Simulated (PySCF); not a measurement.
C4H3AlBr2S (SMILES [Br][Al]([Br])[c]1cccs1)

```xyz
11

Br    3.3965    1.0625   -1.5064
Al    2.4234   -0.1129    0.1491
Br    3.6082   -1.2265    1.7051
C     0.4743   -0.1267    0.1788
C    -0.3683    0.5026   -0.7109
C    -1.7332    0.3086   -0.4323
C    -1.9322   -0.4676    0.6672
S    -0.4642   -0.9760    1.3840
H    -0.0059    1.0880   -1.5413
H    -2.5306    0.7251   -1.0218
H    -2.8625   -0.7744    1.1026
```

Geometry: GFN2-xTB.

These are results of B3LYP/def2-SVPD, SCF density, gas phase in PySCF, not measurements.

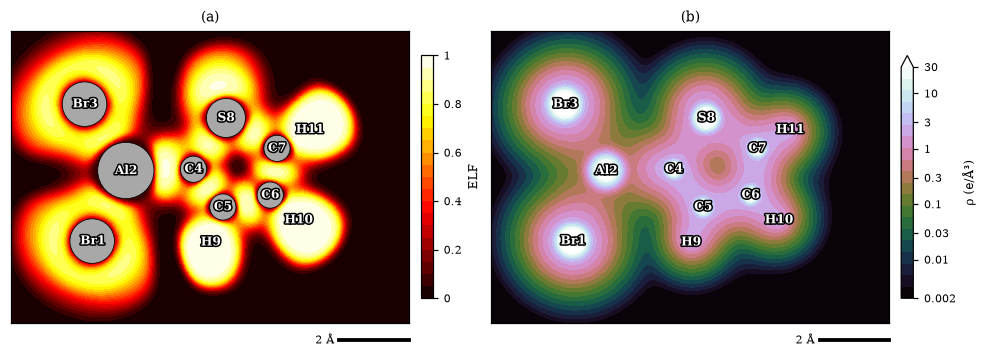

Figure 1. (a) ELF; (b) total electron density on the molecular plane. Grey discs cover the atomic cores in the ELF map.

> Interpret the plot.

- Atoms in the plane: Br, Al, C, S and H.
- C–C (1.36 Å): ρ at the midpoint is about 2.2 e/Å³; the ELF peaks at about 0.95 between the atoms; a covalent bond.
- C–S (1.71 Å): the density is about 1.5 e/Å³ at the midpoint; the ELF peaks at about 0.90 between the atoms (localised, covalent bonding).
- C–Al (1.95 Å): ρ is about 0.73 e/Å³ halfway; the ELF peaks at about 0.95 between the atoms: a shared but strongly polarised pair.
- Al–Br (2.25 Å): ρ is about 0.66 e/Å³ halfway; the ELF peaks at about 0.85 in the valence shell of Br, 1.1 Å from its nucleus, and is about 0.85 at the midpoint.
- C–H (1.07 Å): the density is about 2 e/Å³ at the midpoint; the ELF climbs to about 1 towards the hydrogen, as it does in any bond to H; an ordinary covalent bond to hydrogen.
- The ELF also peaks beside Br1, Br3 and S8, away from the bonds: lone-pair regions.

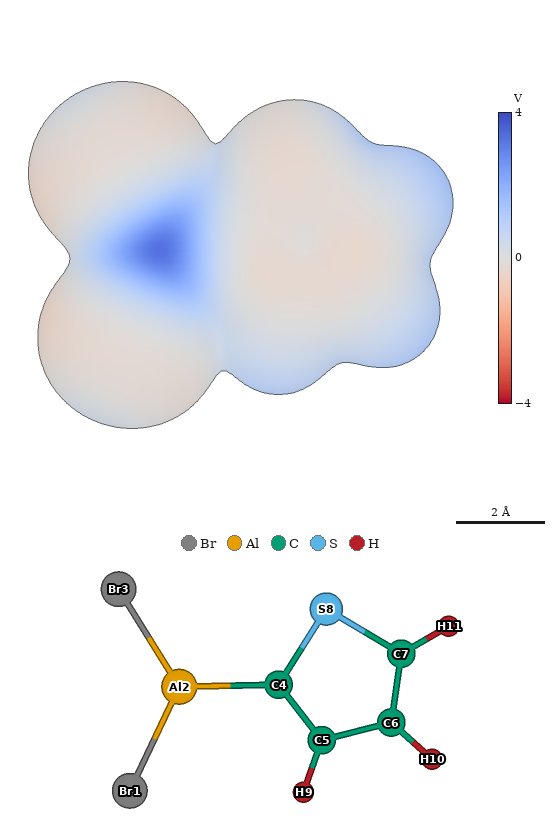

Figure 2. The molecular electrostatic potential painted on the density surface at 0.002 e/bohr³, seen across its widest extent; the colour scale runs from red (negative) to blue (positive). The bare structure is drawn below in the same view.

> Which sites attract a positive test charge, and which a negative one?

A positive charge is drawn to the negative regions and a negative charge to the positive ones. The most negative region (about −0.4 V, or −9 kcal/mol for a unit charge) lies over Br1 and Br3, the most positive (about +3.2 V, or +74 kcal/mol for a unit charge) over Al2. Br1 shows a σ-hole: about +0.3 V at the tip opposite its bond, against about −0.2 V on its flanks. Br3 shows a σ-hole: about +0.3 V, or +7 kcal/mol for a unit charge at the tip opposite its bond, against about −0.3 V on its flanks.

> How polar is the molecule by this calculation?

Its dipole moment is 2.19 D.

The TDDFT B3LYP/def2-SVPD run behind this (11 atoms in its input) took 71 s on one thread of Arm Neoverse V2, with a peak memory of 0.95 GiB. The host was shared with other jobs.
